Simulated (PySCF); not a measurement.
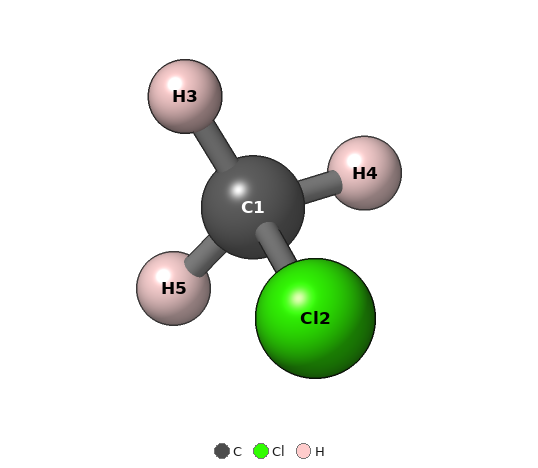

The computed structure is the end point of a GFN2-xTB optimisation. No frequency run is at hand to confirm it as a minimum. Method: B3LYP/pcJ-1 indirect spin-spin coupling, non-relativistic, gas phase (PySCF 2.14.0). Isotopes: 13C, 1H.

Give the spin–spin coupling constants of these pairs, with the number of bonds between them: C1/H3, C1/H5, C1/H4, H3/H4, H4/H5.

```csv
pair,bonds apart,J (Hz)
"C1, H3",1,155.6
"C1, H5",1,155.6
"C1, H4",1,155.6
"H3, H4",2,−10.8
"H4, H5",2,−10.8
```

Time and hardware: the B3LYP/pcJ-1 indirect spin-spin coupling run behind this (5 atoms in its input) took 2.6 s on one thread (processor not recorded).
